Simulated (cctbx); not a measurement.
# Bonding in the diffraction of ZrPt₃

ZrPt₃ (space group Pm3̄m, No. 221), with a = 4.044 Å. Static structure factors of the conventional cell, from a PBE density from GPAW (a 450 eV cutoff and 6 × 6 × 6 k-points), are set against those of free spherical atoms at the same places. The cell and the atoms were relaxed with PBE first. The right panel gives the relative changes of the structure factors for X-rays and for electrons, without the weakest reflections.

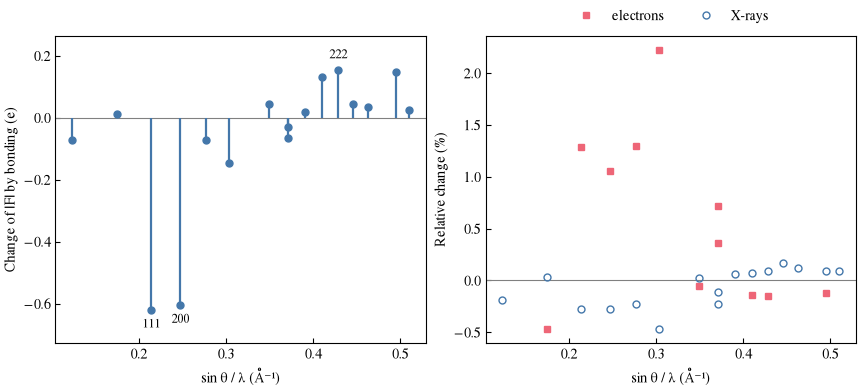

Among the reflections shown the largest change is on 111: |F| goes from 226.01 to 225.39 e, a change of −0.3 %. Past 0.35 Å⁻¹ no reflection shown changes by more than 0.16 e. Bonding rearranges the outer electrons, which are spread out and therefore scatter to small angles alone. Electrons feel the nuclei and the electrons together, and at low angles the two nearly cancel, so the same change of density weighs more: for electrons the structure factor of 211 changes by 2.2 %, for X-rays by −0.5 %.

| reflection | d (Å) | free atoms (e) | crystal (e) | change (e) |
| --- | --- | --- | --- | --- |
| 100 | 4.044 | 37.21 | 37.14 | −0.071 |
| 110 | 2.859 | 35.75 | 35.76 | 0.011 |
| 111 | 2.335 | 226.01 | 225.39 | −0.620 |
| 200 | 2.022 | 216.71 | 216.11 | −0.605 |
| 210 | 1.808 | 32.22 | 32.15 | −0.072 |
| 211 | 1.651 | 31.33 | 31.18 | −0.147 |
| 220 | 1.430 | 190.53 | 190.57 | 0.043 |
| 221 | 1.348 | 29.14 | 29.08 | −0.066 |

The run says nothing on whether this crystal structure is the stable one.

Values given without a source come from calculations.

Wall times in the study that this comes from, which may hold more runs than are used here (ZrPt3), on shared hosts:

| program | run | level | atoms | k-mesh | cutoff | hardware | wall time |
| --- | --- | --- | --- | --- | --- | --- | --- |
| GPAW | SCF and density | PBE | 4 | 6×6×6 | 450 eV | 4 MPI ranks of Arm Neoverse N1 | 18 s |
| cctbx | structure factors | – | – | – | – | 1 thread of Arm Neoverse N1 | 0.47 s |

Each time is that of one step. Some steps read the files of earlier runs, which need not all be listed here.
